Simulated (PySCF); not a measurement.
C$_{4}$H$_{9}$N: excited-state calculation

- system: C$_{4}$H$_{9}$N
- method: TDDFT PBE0/def2-SVPD, vertical, gas phase, core orbitals frozen in the response (PySCF 2.14.0)

The geometry comes from this level: GFN2-xTB.

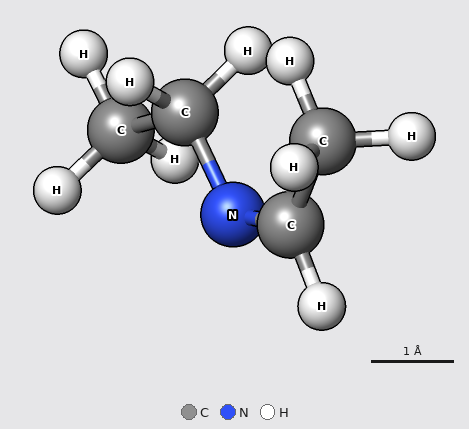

Figure 1. The structure (ball-and-stick view, seen at a tilt). Bond lengths as drawn: C–C 1.50 to 1.52 Å, C–H 1.09 to 1.10 Å and C–N 1.25 to 1.44 Å.

Input:
```
{"job": {"kind": "uv", "xc": "PBE0", "basis": "def2-SVPD", "nstates": 6, "ntriplets": 2}, "charge": 0, "multiplicity": 1}
C      2.159880    -0.254851    -0.276216
C      1.080207    -0.875319     0.560158
N     -0.145742    -0.618655     0.610690
C     -0.768959     0.401202    -0.194231
C     -2.259505     0.440393     0.123359
H      2.625421    -1.025675    -0.889212
H      1.780174     0.532959    -0.921001
H      2.927921     0.156635     0.377600
H      1.418116    -1.668762     1.222220
H     -0.625340     0.189911    -1.261975
H     -0.321951     1.382094     0.014227
H     -2.753019     1.203941    -0.473165
H     -2.408243     0.660383     1.176789
H     -2.709639    -0.524730    -0.091409
```

The first line tells a small driver script what to run in PySCF; the rest is the geometry in Å.

Machine: 1 CPU thread, shared host.

Launched with:
```bash
OMP_NUM_THREADS=1 python <driver script> task.json out
```

Log:
```
coarse grid: 10992 points
cycle   1  E = -212.0995361286  dE =  3.632e-01  |g| = 3.886e-01  |ddm| = 5.159e+00
cycle   2  E = -212.0697091225  dE =  2.983e-02  |g| = 5.430e-01  |ddm| = 1.687e+00
cycle   3  E = -212.1379160786  dE = -6.821e-02  |g| = 1.211e-01  |ddm| = 1.094e+00
cycle   4  E = -212.1410840305  dE = -3.168e-03  |g| = 2.905e-02  |ddm| = 1.956e-01
cycle   5  E = -212.1412796402  dE = -1.956e-04  |g| = 3.741e-03  |ddm| = 5.236e-02
cycle   6  E = -212.1412826084  dE = -2.968e-06  |g| = 1.191e-03  |ddm| = 9.257e-03
final grid: 104176 points
cycle   7  E = -212.1697423578  dE = -4.189e-05  |g| = 7.658e-03  |ddm| = 1.022e-01
cycle   8  E = -212.1697377032  dE =  4.655e-06  |g| = 8.833e-03  |ddm| = 2.327e-02
cycle   9  E = -212.1697573444  dE = -1.964e-05  |g| = 1.561e-03  |ddm| = 1.316e-02
cycle  10  E = -212.1697578925  dE = -5.482e-07  |g| = 2.881e-04  |ddm| = 2.550e-03
cycle  11  E = -212.1697579088  dE = -1.623e-08  |g| = 8.096e-05  |ddm| = 7.033e-04
cycle  12  E = -212.1697579103  dE = -1.546e-09  |g| = 2.164e-05  |ddm| = 1.800e-04
cycle  13  E = -212.1697579104  dE = -1.153e-10  |g| = 1.956e-06  |ddm| = 4.906e-05
```

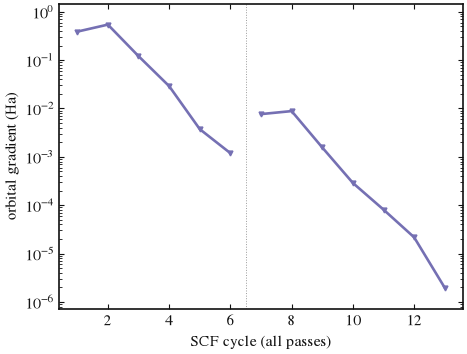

Figure 2. Convergence of the self-consistent field: orbital gradient against the SCF cycle. The dotted line marks the change from a coarse to the final integration grid. The first 6 cycles use a coarse grid, the final grid takes over at cycle 7, and the field converges after 13 cycles in all.

```
converged SCF energy = -212.1697579104

Static polarisability (au): isotropic 59.242, principal 46.410 54.069 77.246

Singlet excitations
state   eV       nm        f      main configurations
  1   4.8464    255.8   0.00017   H->L 0.99
  2   6.4304    192.8   0.03693   H->L+1 0.98
  3   7.2284    171.5   0.01326   H->L+3 0.48, H->L+2 0.47
  4   7.2717    170.5   0.06032   H->L+3 0.50, H->L+2 0.43
  5   7.5900    163.4   0.16234   H-1->L 0.83, H->L+2 0.08
  6   7.7377    160.2   0.00419   H-1->L+1 0.98

Triplet excitations (Tamm-Dancoff, eV): 4.0353 4.8589
```

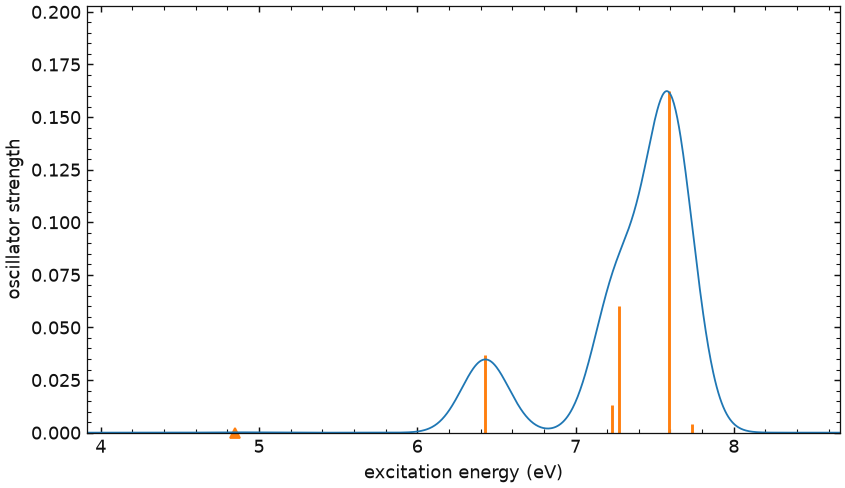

Figure 3. Computed excitations as sticks (degenerate states added up, dark ones marked on the axis), with a Gaussian envelope of 0.35 eV full width at half maximum, scaled to the tallest. Of the 6 states the lowest lies at 4.85 eV (f = 0.000); the strongest line is at 7.59 eV, or 163 nm (f = 0.162).

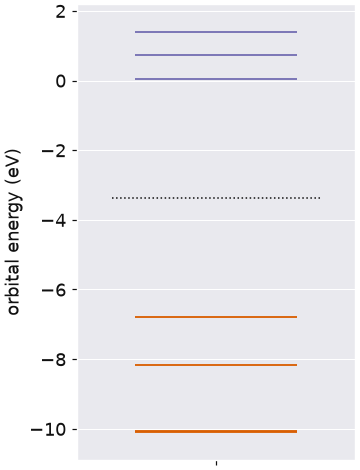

Figure 4. Orbital energies near the frontier; the dotted line parts filled from empty levels, and levels within 0.02 eV of each other stand side by side. Highest filled −6.79 eV, lowest empty 0.03 eV, 6.82 eV apart.

Summary:

```json
{"quantity": "outcome", "value": "converged"}
{"quantity": "total energy", "value": "−212.169758 hartree"}
{"quantity": "HOMO", "value": "−6.79 eV"}
{"quantity": "LUMO", "value": "0.03 eV"}
{"quantity": "dipole moment", "value": "2.06 D"}
{"quantity": "mean polarisability", "value": "59.24 a.u."}
{"quantity": "lowest singlet excitation", "value": "4.85 eV"}
{"quantity": "wall time", "value": "13 s"}
{"quantity": "peak memory", "value": "0.73 GiB"}
```

Hardware: one thread of Arm Neoverse V2. The machine was shared with other jobs.
